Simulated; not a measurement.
# Calculations on CH4OSSi

## 1. Relaxation

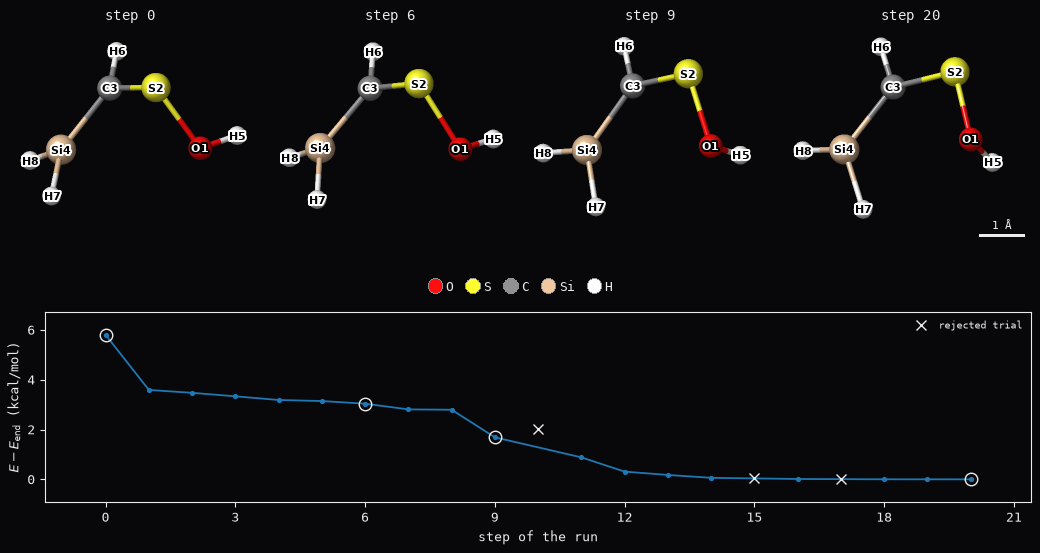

Frames of a relaxation of CH$_{4}$OSSi, marked on the history of the run. The picture is a ball-and-stick view, seen at a tilt.

The run was meant to prepare an end point of a later path (torsion) calculation, from a guessed geometry; whether the relaxed structure still is that end point isn't judged here.

Theory: RKS revPBE/def2-SVP.

Input
```yaml
crystal:
  periodic: [false, false, false]
  atoms:
    - { symbol: O, position_ang: [-1.44052, 1.30084, -0.74832] }
    - { symbol: S, position_ang: [-0.52612, 1.47503, 0.66767] }
    - { symbol: C, position_ang: [0.10859, -0.14853, 0.90465] }
    - { symbol: Si, position_ang: [1.19473, -0.82131, -0.31345] }
    - { symbol: H, position_ang: [-2.35862, 1.13415, -0.51089] }
    - { symbol: H, position_ang: [-0.27274, -0.67128, 1.76773] }
    - { symbol: H, position_ang: [1.73189, -0.03816, -1.41334] }
    - { symbol: H, position_ang: [1.5628, -2.23073, -0.35405] }
basis:
  gaussian: { orbitals: def2-SVP }
hamiltonian:
  xc: revpbe
relax:
  f_tol: 0.015
  max_steps: 40
```

Launched with:
```bash
dft run input.yaml --threads 1 --pin off --max-ram 2048MiB --backend cpu --events-out ev --progress --plain --runs-dir out
```

**Describe the path.**

The atom that moves furthest after the best rigid fit is H7 (0.85 Å). Largest moves by element: H 0.85 Å, S 0.75 Å, O 0.54 Å, Si 0.13 Å, C 0.11 Å. Some distances before and after: Si4–H7 1.453 → 1.495 Å, Si4–H8 1.457 → 1.497 Å, C3–H6 1.079 → 1.108 Å, S2–C3 1.759 → 1.730 Å. Bond angles that change, for instance: S2–C3–Si4 118.7° → 131.9°, Si4–C3–H6 125.8° → 117.6°, C3–Si4–H8 122.9° → 115.3°. Among other motions, groups turn about S2–C3 by about 55°. Over 17 accepted moves (20 points after the start) the energy falls by 5.80 kcal/mol. The largest force component goes from 1.1 to 0.0083 eV/Å. The line search rejected the trial steps at points 10, 15, 17 of the run, counted from 0. The run took 2.7 min on 1 thread of Intel(R) Xeon(R) Processor @ 2.50GHz (Skylake/Cascade Lake), with other jobs on the host, peak memory 0.15 GiB. From step 0 to 6: O and H atoms move most (0.15 Å), energy −2.76 kcal/mol. From step 6 to 9: H atoms move most (0.48 Å), energy −1.35 kcal/mol. From step 9 to 20: H atoms move most (0.26 Å), energy −1.69 kcal/mol.

## 2. Relaxation

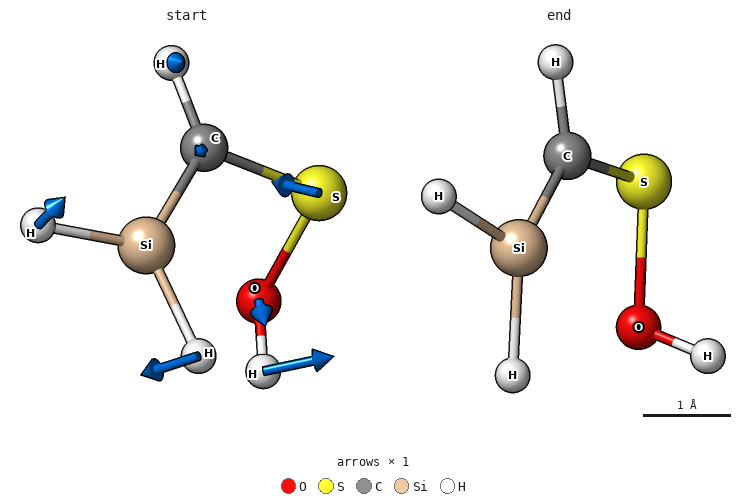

The structure of CH₄OSSi before (left) and after (right) a relaxation, at one scale. The blue arrows give the displacements, at their true length.

A ball-and-stick model, seen from a free direction.

The run was meant to prepare an end point of a later path (torsion) calculation, from a guessed geometry; whether the relaxed structure still is that end point isn't judged here.

The calculation used RKS revPBE/def2-SVP. (no spin polarisation; force threshold 0.015 eV/Å; at most 40 steps)

> Describe what moved and what it gained.

The largest move after the best rigid fit is that of an H atom, 0.87 Å. Largest moves by element: H 0.87 Å, S 0.77 Å, O 0.39 Å, C 0.17 Å, Si 0.04 Å. Some distances before and after: H–Si 1.453 → 1.494 Å, C–H 1.079 → 1.108 Å, C–S 1.759 → 1.732 Å, H–O 0.963 → 0.981 Å. Among the angles between lasting bonds that change: S–C–Si 118.7° → 132.1°, Si–C–H 125.8° → 117.8°, C–Si–H 122.9° → 116.4°. Among other motions, groups turn about C–S by about 55°. Over 15 accepted moves (16 points after the start) the energy falls by 27.0 kJ/mol. Largest force component: 1.4 eV/Å at the start, 0.0083 eV/Å at the end. The line search rejected the trial step at point 12 of the run, counted from 0.

## 3. Path

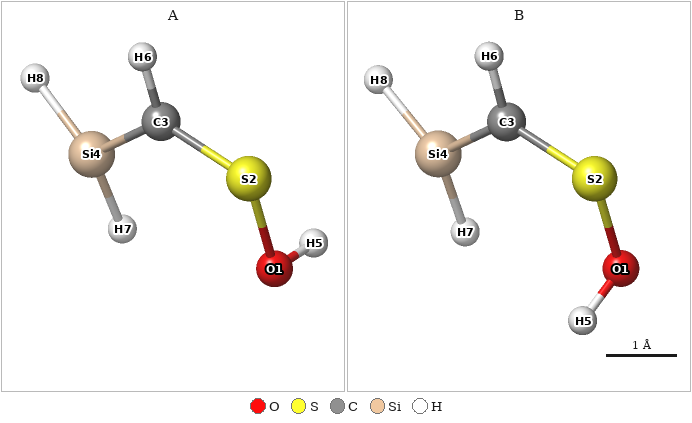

The two relaxed end points of a path for CH4OSSi. The picture is a ball-and-stick view, seen from a free direction.

Theory: RKS revPBE/def2-SVP.

Input
```yaml
crystal:
  periodic: [false, false, false]
  atoms:
    - { symbol: O, position_ang: [-1.126469, 1.711725, -0.581417] }
    - { symbol: S, position_ang: [-1.067407, 1.152442, 1.020608] }
    - { symbol: C, position_ang: [0.022066, -0.18876, 0.929014] }
    - { symbol: Si, position_ang: [1.140825, -0.715976, -0.331521] }
    - { symbol: H, position_ang: [-1.733776, 1.10495, -1.058533] }
    - { symbol: H, position_ang: [0.073789, -0.703333, 1.908978] }
    - { symbol: H, position_ang: [0.963187, -0.28185, -1.751396] }
    - { symbol: H, position_ang: [1.727796, -2.079187, -0.135732] }
basis:
  gaussian: { orbitals: def2-SVP }
hamiltonian:
  xc: revpbe
neb:
  order_check: false
  images: 9
  f_tol: 0.05
  max_iterations: 27
  initial_path: idpp
  final_atoms:
    - { symbol: O, position_ang: [-1.60438947, 1.19576955, -0.68352537] }
    - { symbol: S, position_ang: [-1.29428264, 0.91522963, 0.96445333] }
    - { symbol: C, position_ang: [0.00361153, -0.23096809, 0.92938014] }
    - { symbol: Si, position_ang: [1.06188137, -0.77545742, -0.36838778] }
    - { symbol: H, position_ang: [-1.05662515, 1.97194761, -0.9280164] }
    - { symbol: H, position_ang: [0.21642826, -0.59230289, 1.95507689] }
    - { symbol: H, position_ang: [0.73408855, -0.53736384, -1.80633569] }
    - { symbol: H, position_ang: [1.93929856, -1.94684356, -0.06264411] }
```

Command:
```bash
dft run input.yaml --threads 1 --pin off --max-ram 2048MiB --backend cpu --events-out ev --progress --plain --runs-dir out
```

> What barrier does the band find between them, and by what path?

The highest point, image 5, lies 0.174 eV above the start and 0.163 eV above the end; the end is at +0.011 eV relative to the start. The motion is a rotation about the O1–S2 bond by about 170°. No bond forms or breaks between the ends. Among the angles between lasting bonds that change up to the highest image: C3–Si4–H7 121.1° → 111.4°, C3–Si4–H8 115.3° → 110.2°. The band converged in 7 iterations. The largest component of the band force went from 1.3 to 0.044 eV/Å. The climbing image converged on the top of the path. Its vibrational analysis gives one imaginary mode (399i cm⁻¹), as a transition state must have.

Energies of the converged images:

```
image  path (Å)  E (eV)
    0      0.00   0.000
    1      0.27   0.009
    2      0.53   0.035
    3      0.80   0.079
    4      1.07   0.139
    5      1.33   0.174
    6      1.56   0.149
    7      1.78   0.095
    8      2.01   0.047
    9      2.23   0.019
   10      2.46   0.011
```

The geometry at the top of the path:

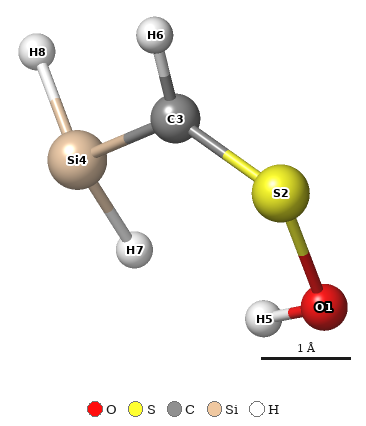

Cost: 5.6 min on 1 thread of Intel(R) Xeon(R) Processor @ 2.50GHz (Skylake/Cascade Lake) (shared host), peak memory 0.26 GiB.
